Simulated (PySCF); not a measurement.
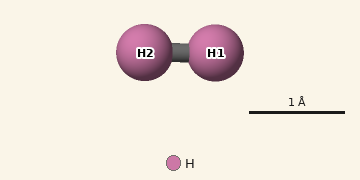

Fig. 1: The structure as given in the input (ball-and-stick view, seen on its broad side; atoms are numbered from 1 in the order of the input). Bond lengths as drawn: H–H 0.75 Å.

**Run report: H2, geometry relaxation**

The run: geometry relaxation of H2. Method and program: RKS PBE0-D4/def2-TZVP, density fitting (PySCF 2.14.0).

The input:
```python
import json, numpy as np
from pyscf import gto, scf, dft, mp, cc
EV, BOHR = 27.211386245988, 0.529177210903
mol = gto.M(atom="""
H 1.670033 1.657933 -1.952060
H 2.120628 2.253078 -1.935866
""", basis="def2-tzvp", charge=0, spin=0, max_memory=8670, verbose=0)
def mean_field(mol, dm=None):
    mf = dft.RKS(mol, xc="pbe0").density_fit()
    mf.conv_tol = 1e-9; mf.grids.level = 4
    mf.kernel(dm0=dm)
    if not mf.converged: mf = mf.newton().run(mf.mo_coeff, mf.mo_occ)
    assert mf.converged
    return mf
def d4(mol):
    from pyscf.dispersion.dftd4 import DFTD4Dispersion
    real = gto.M(atom=[(mol.atom_pure_symbol(i), mol.atom_coord(i)) for i in range(2)], unit='B', charge=mol.charge, spin=None, basis='def2-svp', verbose=0)
    r = DFTD4Dispersion(real, xc="pbe0", atm=True).get_dispersion(grad=True); return r["energy"], r["gradient"]
def energy_and_gradient(mol, dm=None):
    mf = mean_field(mol, dm); e, g = d4(mol)
    return mf, (mf.e_tot + e) * EV, (mf.nuc_grad_method().kernel()[:2] + g) * EV / BOHR
out = {}
# rational-function steps on a BFGS-updated Hessian; the first Hessian (eV/A^2) comes from GFN2-xTB
H = np.load("h0.npy"); x = mol.atom_coords(unit="A").ravel(); dm = old = None; trust = 0.2; steps = []
for it in range(90):
    mol.set_geom_(x.reshape(-1, 3), unit="A"); mf, e, g = energy_and_gradient(mol, dm); g = g.ravel(); dm = mf.make_rdm1()
    print(f"relax step {it + 1}: E = {e:.6f} eV, largest force component {abs(g).max():.4f} eV/A", flush=True); steps.append([e, x.reshape(-1, 3).tolist(), (-g).reshape(-1, 3).tolist()])
    if abs(g).max() < 0.008: out['converged'] = True; break
    if old is not None:
        s, z = x - old[0], g - old[1]
        if s @ z > 1e-8: H = H + np.outer(z, z) / (s @ z) - np.outer(H @ s, H @ s) / (s @ H @ s)
        trust = max(0.03, trust / 2) if e > old[2] + 1e-4 else min(0.35, trust * 1.3)
    w, V = np.linalg.eigh(H); w = np.maximum(abs(w), 0.08); f = V.T @ g; M = np.diag(np.append(w, 0.0)); M[-1, :-1] = M[:-1, -1] = f
    dx = V @ (-f / (w - np.linalg.eigvalsh(M)[0])); big = np.linalg.norm(dx.reshape(-1, 3), axis=1).max(); dx *= min(1, trust / big)
    old = (x, g, e); x = x + dx
out.update(energy=e, forces=steps[-1][2], positions=steps[-1][1], steps=steps)
out['s2'] = mf.spin_square()[0]; out['nelec'] = mol.nelec
print(f"Total energy {out['energy']:.6f} eV, <S^2> {out['s2']:.4f}")
json.dump(out, open("out.json", "w"), default=float)
```

Run on 4 threads of Arm Neoverse V1, 23 GiB of memory available, shared host.

Launched with:
```bash
OMP_NUM_THREADS=4 python run.py
```

What the program printed:
```
relax step 1: E = -31.790793 eV, largest force component 0.0179 eV/A
relax step 2: E = -31.790799 eV, largest force component 0.0022 eV/A
Total energy -31.790799 eV, <S^2> 0.0000
```

Trajectory as extended XYZ (Å, eV, eV/Å), 2 frames, from step=1 to step=2:
```
2
Properties=species:S:1:pos:R:3:forces:R:3 step=1 energy=-31.79079
H     1.6700    1.6579   -1.9521    0.0135   0.0179   0.0005
H     2.1206    2.2531   -1.9359   -0.0135  -0.0179  -0.0005
2
Properties=species:S:1:pos:R:3:forces:R:3 step=2 energy=-31.79080
H     1.6702    1.6582   -1.9521   -0.0017  -0.0022  -0.0001
H     2.1204    2.2528   -1.9359    0.0017   0.0022   0.0001
```

Results in brief:

| quantity | value |
| --- | --- |
| outcome | converged |
| total energy | −31.7908 eV |
| largest force (length of the vector) at the end | 0.003 eV/Å |
| wall time | 1.1 s (CPU time 1.4 s) |
| peak memory | 0.16 GiB |
